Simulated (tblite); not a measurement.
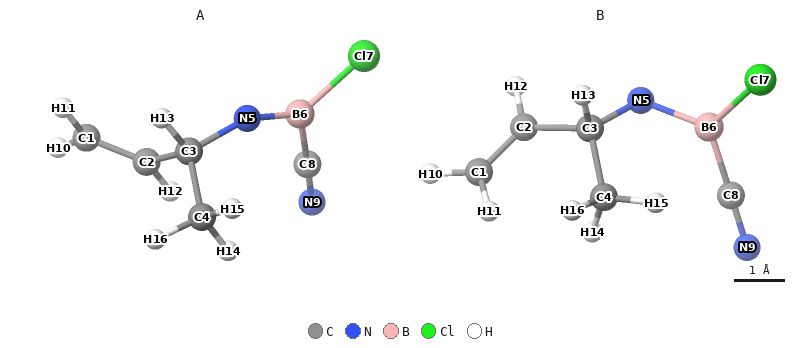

Two geometries of C5H7BClN2 (multiplicity 2), drawn at one scale. One is the start of a relaxation, the other its converged end. A ball-and-stick model, seen face on.

Theory: GFN2-xTB geometry optimisation, gas phase in tblite 0.8.0. 

**Which of the two is the end point?**

Structure A is the relaxed one. Over 187 geometry steps the energy falls by 138.4 kJ/mol. The atom that moves furthest after the best rigid fit is H12 (2.39 Å). By element the largest moves are H 2.39 Å, N 1.65 Å, Cl 1.24 Å, C 1.05 Å, B 0.33 Å. Near-neighbour distances that change, for instance: N5–B6 1.506 → 1.327 Å, B6–Cl7 1.855 → 1.748 Å, C3–N5 1.436 → 1.389 Å, C2–H12 1.111 → 1.081 Å. Among the angles between lasting bonds that change: C3–N5–B6 114.1° → 148.2°, N5–B6–Cl7 116.5° → 126.7°, Cl7–B6–C8 121.3° → 114.8°. Groups turn about C3–N5 by about 100°, C2–C3 by about 90°, N5–B6 by about 80°.

Timing: the GFN2-xTB geometry optimisation behind this (16 atoms in its input) needed 1.6 s (wall time) on one thread of Arm Neoverse V1, with a peak memory of 0.17 GiB. The host was shared with other jobs.
